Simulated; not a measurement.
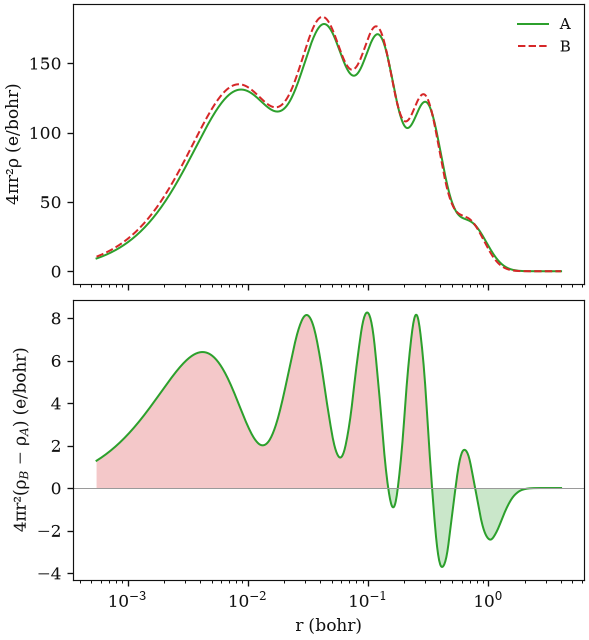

Two nuclei with the same 78 electrons, [Xe] 4f14 5d10, were computed: Np¹⁵⁺; Pa¹³⁺. Computed with the in-house radial solver: scalar-relativistic Kohn-Sham, PBE, spin-polarised, spherical densities, finite nucleus.

The plot shows both radial densities and the radial density of run B less that of run A; on the logarithmic r axis, areas aren't charges.

Which run is A and which is B? Where does the charge move?

A is Pa¹³⁺; B is Np¹⁵⁺. B holds 1.8 electrons more than A where the difference is positive (most at r = 0.098 bohr) and 1.8 electrons fewer where it is negative (most at r = 0.41 bohr), with no net change. The larger nuclear charge draws every shell in.

Of two timed runs behind this, the shorter took 20 s of wall time and the longer 25 s, on one thread (processor not recorded).
